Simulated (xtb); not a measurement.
**Run report: AlH$_{2}$Br, property calculation**

The run: property calculation of AlH$_{2}$Br. Method and program: GFN2-xTB (xtb 6.7.1).

The geometry comes from this level: PBE0-D4/def2-TZVP.

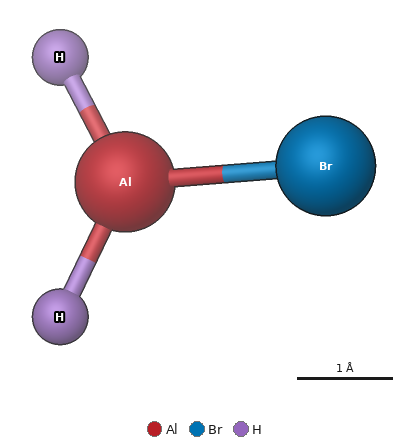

The input geometry (ball-and-stick view, seen at a tilt). Sticks mark near contacts. Bond lengths as drawn: Al–Br 2.26 Å and Al–H 1.58 Å.

Results in brief:

```json
{"quantity": "outcome", "value": "converged"}
{"quantity": "electrons treated", "value": "12"}
{"quantity": "total energy", "value": "−6.239297 hartree"}
{"quantity": "dispersion energy", "value": "−0.001724 hartree"}
{"quantity": "basis functions", "value": "22"}
{"quantity": "HOMO", "value": "−11.96 eV"}
{"quantity": "LUMO", "value": "−7.08 eV"}
{"quantity": "dipole moment", "value": "3.43 D"}
{"quantity": "hardware", "value": "1 thread of Arm Neoverse V1, 24 GiB of memory available, shared host"}
{"quantity": "peak memory", "value": "0.075 GiB"}
```

Notes:

Settings chosen away from the usual ones: method = gfn2-xtb; task = fod; x = {"guess": "sad"}; partner = base.

The input (coord):
```
$coord
     -0.280246384282     -0.122265280263     -0.208436791546  al
      3.183999547382      0.938437993489      2.040337296758  br
     -1.061270191590     -2.994837962307     -0.263049876548  h
     -1.737981116818      2.064903736379     -1.607023096382  h
$end
```

File detailed.inp:
```
$chrg 0
$spin 0
$scc
   guess=sad
$end
```

Command:
```bash
xtb coord -I detailed.inp --dipole -v --fod --gfn2 --parallel 1 > xtb.out 2> xtb.err
```

What the program printed:
```
* xtb version 6.7.1
$$$$$$$$$$$$$$$$$$$$$$$$$$$$$$$$$$$$$$$$$$$$$$$$$$$$$$$$$$$$$$$$$$$$$$$$
 CONSTRAINTS & SCANS: DEBUG SECTION
$$$$$$$$$$$$$$$$$$$$$$$$$$$$$$$$$$$$$$$$$$$$$$$$$$$$$$$$$$$$$$$$$$$$$$$$
   ID    Z sym.   atoms
    1   13 al     1
    2   35 br     2
    3    1 h      3, 4
$$$$$$$$$$$$$$$$$$$$$$$$$$$$$$$$$$$$$$$$$$$$$$$$$$$$$$$$$$$$$$$$$$$$$$$$

           -------------------------------------------------
          |                Calculation Setup                |
           -------------------------------------------------

          program call               : xtb coord -I detailed.inp --dipole -v --fod --gfn2 --parallel 1
          coordinate file            : coord
          xtbhome directory          : .
          path for xtb               : [file]
          xcontrol input file        : detailed.inp
          omp threads                :                     1

           -------------------------------------------------
          |                 G F N 2 - x T B                 |
           -------------------------------------------------

      * Hamiltonian:
        H0-scaling (s, p, d)           1.850000    2.230000    2.230000
        zeta-weighting                 0.500000
      * Dispersion:
        s8                             2.700000
        a1                             0.520000
        a2                             5.000000
        s9                             5.000000
      * Repulsion:
        kExp                           1.500000    1.000000
        rExp                           1.000000
      * Coulomb:
        alpha                          2.000000
        third order                    shell-resolved
        anisotropic                    true
        a3                             3.000000
        a5                             4.000000
        cn-shift                       1.200000
        cn-exp                         4.000000
        max-rad                        5.000000

          ...................................................
          :                      SETUP                      :
          :.................................................:
          :  # basis functions                  22          :
          :  # atomic orbitals                  20          :
          :  # shells                            8          :
          :  # electrons                        12          :
          :  max. iterations                   250          :
          :  Hamiltonian                  GFN2-xTB          :
          :  restarted?                      false          :
          :  GBSA solvation                  false          :
          :  PC potential                    false          :
          :  electronic temp.         5000.0000000     K    :
          :  accuracy                    1.0000000          :
          :  -> integral cutoff          0.2500000E+02      :
          :  -> integral neglect         0.1000000E-07      :
          :  -> SCF convergence          0.1000000E-05 Eh   :
          :  -> wf. convergence          0.1000000E-03 e    :
          :  Broyden damping             0.4000000          :
          :  net charge                          0          :
          :  unpaired electrons                  0          :
          ...................................................

 iter      E             dE          RMSdq      gap      omega  full diag
   1     -6.0871195 -0.608712E+01  0.271E+01    5.91       0.0  T
   2     -6.2192593 -0.132140E+00  0.206E+01    4.67       1.0  T
   3     -6.2482557 -0.289964E-01  0.116E+01    4.84       1.0  T
   4     -6.2519596 -0.370390E-02  0.260E+00    4.47       1.0  T
   5     -6.2577340 -0.577437E-02  0.235E+00    5.02       1.0  T
   6     -6.2598791 -0.214510E-02  0.141E+00    4.75       1.0  T
   7     -6.2608186 -0.939536E-03  0.527E-01    4.94       1.0  T
   8     -6.2609698 -0.151190E-03  0.465E-01    4.83       1.0  T
   9     -6.2611710 -0.201231E-03  0.171E-01    4.87       1.0  T
  10     -6.2611834 -0.123842E-04  0.566E-02    4.88       1.0  T
  11     -6.2611848 -0.141465E-05  0.185E-02    4.88       2.7  T
  12     -6.2611851 -0.269072E-06  0.605E-04    4.88      82.7  T
  13     -6.2611851 -0.124004E-09  0.107E-04    4.88     465.9  T

   *** convergence criteria satisfied after 13 iterations ***

         #    Occupation            Energy/Eh            Energy/eV
      -------------------------------------------------------------
         1        2.0000           -0.8484827             -23.0884
         2        2.0000           -0.5397399             -14.6871
         3        1.9980           -0.4530921             -12.3293
         4        1.9974           -0.4491531             -12.2221
         5        1.9973           -0.4485463             -12.2056
         6        1.9952           -0.4394784             -11.9588 (HOMO)
         7        0.0099           -0.2600707              -7.0769 (LUMO)
         8        0.0019           -0.2335397              -6.3549
         9        0.0003           -0.2054258              -5.5899
        10        0.0000           -0.1745046              -4.7485
        11        0.0000           -0.1520046              -4.1363
       ...           ...                  ...                  ...
        20                          1.4251234              38.7796
      -------------------------------------------------------------
                  HL-Gap            0.1794078 Eh            4.8819 eV
             Fermi-level           -0.3440039 Eh           -9.3608 eV

 SCC (total)                   0 d,  0 h,  0 min,  0.002 sec
 SCC setup                      ...        0 min,  0.000 sec (  2.062%)
 Dispersion                     ...        0 min,  0.000 sec (  0.643%)
 classical contributions        ...        0 min,  0.000 sec (  0.165%)
 integral evaluation            ...        0 min,  0.000 sec ( 14.234%)
 iterations                     ...        0 min,  0.002 sec ( 65.051%)
 molecular gradient             ...        0 min,  0.000 sec ( 15.709%)
 printout                       ...        0 min,  0.000 sec (  1.686%)

         :::::::::::::::::::::::::::::::::::::::::::::::::::::
         ::                     SUMMARY                     ::
         :::::::::::::::::::::::::::::::::::::::::::::::::::::
         :: total energy              -6.239296751146 Eh    ::
         :: gradient norm              0.013820489539 Eh/a0 ::
         :: HOMO-LUMO gap              4.881934156881 eV    ::
         ::.................................................::
         :: HOMO orbital eigv.       -11.958817161253 eV    ::
         :: LUMO orbital eigv.        -7.076883004372 eV    ::
         ::.................................................::
         :: SCC energy                -6.261184968184 Eh    ::
         :: -> isotropic ES            0.031647236352 Eh    ::
         :: -> anisotropic ES          0.001622108999 Eh    ::
         :: -> anisotropic XC         -0.016523699744 Eh    ::
         :: -> dispersion             -0.001723955310 Eh    ::
         :: repulsion energy           0.021888217037 Eh    ::
         :: add. restraining           0.000000000000 Eh    ::
         :: total charge               0.000000000000 e     ::
         ::.................................................::
         :: atomisation energy         0.502291533913 Eh    ::
         :::::::::::::::::::::::::::::::::::::::::::::::::::::

           -------------------------------------------------
          |                Property Printout                |
           -------------------------------------------------

    * Orbital Energies and Occupations

         #    Occupation            Energy/Eh            Energy/eV
      -------------------------------------------------------------
         1        2.0000           -0.8484827             -23.0884
         2        2.0000           -0.5397399             -14.6871
         3        1.9980           -0.4530921             -12.3293
         4        1.9974           -0.4491531             -12.2221
         5        1.9973           -0.4485463             -12.2056
         6        1.9952           -0.4394784             -11.9588 (HOMO)
         7        0.0099           -0.2600707              -7.0769 (LUMO)
         8        0.0019           -0.2335397              -6.3549
         9        0.0003           -0.2054258              -5.5899
        10        0.0000           -0.1745046              -4.7485
        11        0.0000           -0.1520046              -4.1363
        12        0.0000           -0.1024160              -2.7869
        13                          0.0101715               0.2768
        14                          0.0260581               0.7091
        15                          0.0308742               0.8401
        16                          0.1060204               2.8850
        17                          0.1359012               3.6981
       ...                                ...                  ...
        20                          1.4251234              38.7796
      -------------------------------------------------------------
                  HL-Gap            0.1794078 Eh            4.8819 eV
             Fermi-level           -0.3440039 Eh           -9.3608 eV

     #   Z          covCN         q      C6AA      α(0)
     1  13          2.541     0.437    93.346    19.803
     2  35          0.793    -0.161   189.087    22.170
     3   1          0.874    -0.138     7.148     4.186
     4   1          0.874    -0.138     7.148     4.186

 Mol. C6AA /au·bohr⁶  :        813.405821
 Mol. C8AA /au·bohr⁸  :      48632.567129
 Mol. α(0) /au        :         50.345034

NFOD :     0.0243

 Loewdin FODpop      n(s)   n(p)   n(d)
     1      0.0135   0.002  0.004  0.008
     2      0.0068   0.000  0.006  0.000
     3      0.0020   0.002  0.000  0.000
     4      0.0020   0.002  0.000  0.000

Wiberg/Mayer (AO) data.
largest (>0.10) Wiberg bond orders for each atom

 ---------------------------------------------------------------------------
     #   Z sym  total        # sym  WBO       # sym  WBO       # sym  WBO
 ---------------------------------------------------------------------------
     1  13      3.132 --     2      1.352     3      0.890     4      0.890
     2  35      1.430 --     1      1.352
     3   1      0.976 --     1      0.890
     4   1      0.976 --     1      0.890
 ---------------------------------------------------------------------------

Topologies differ in total number of bonds
Writing topology from bond orders to xtbtopo.mol

molecular dipole:
                 x           y           z       tot (Debye)
 q only:       -0.248      -0.076      -0.161
   full:       -1.095      -0.335      -0.711       3.425
molecular quadrupole (traceless):
                xx          xy          yy          xz          yz          zz
 q only:       -0.679      -0.613      -0.371      -2.166       0.080       1.050
  q+dip:       -4.622      -2.862       3.460      -6.479      -1.661       1.162
   full:       -4.075      -3.132       0.328      -9.488      -0.470       3.747

FOD written to file: 'fod.cub'

 cube_pthr     :   0.050
 cube_step     :   0.400
 cube_boundoffset     :   3.000
 non-zero P (%):   0.000   nmat:       0
 Grid Boundaries (x y z) :
   6.1839995473820002        5.0649037363789997        5.0403372967580005
  -4.7379811168180002       -5.9948379623069998       -4.6070230963820000
 Total # of points       19600
 writing fod.cub
 N    (numint) :  0.000
cpu  time for cube

           -------------------------------------------------
          | TOTAL ENERGY               -6.239296751146 Eh   |
          | GRADIENT NORM               0.013820489539 Eh/α |
          | HOMO-LUMO GAP               4.881934156881 eV   |
           -------------------------------------------------

------------------------------------------------------------------------
 unit  open   action     filename
   10 false : read       detailed.inp
   10 false : read       coord
   10 false : read       detailed.inp
   10 false : read       [file]
   10 false : written    charges
   10 false : written    fod
   10 false : written    wbo
   10 false : written    xtbtopo.mol
   10 false : written    fod.cub
   10 false : written    xtbrestart

------------------------------------------------------------------------
------------------------------------------------------------------------
 total:
 *  cpu-time:     0 d,  0 h,  0 min,  0.021 sec
 * ratio c/w:     1.000 speedup
 SCF:
 *  cpu-time:     0 d,  0 h,  0 min,  0.003 sec
 * ratio c/w:     0.999 speedup
```

File fod:
```
0.01346272
    0.00678794
    0.00203829
    0.00203839
```

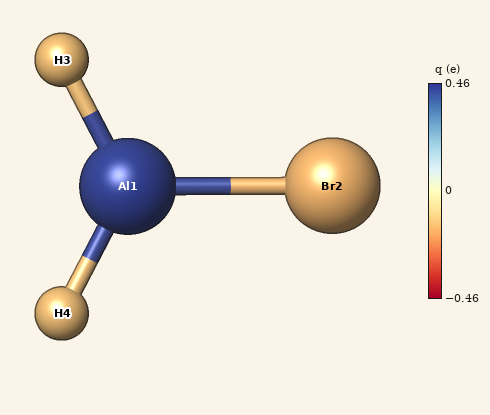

Mulliken charges, as the colour of each atom (ball-and-stick view, seen on its broad side; atoms are numbered from 1 in the order of the input). By element: Al +0.44, Br −0.16 and H −0.14 e.
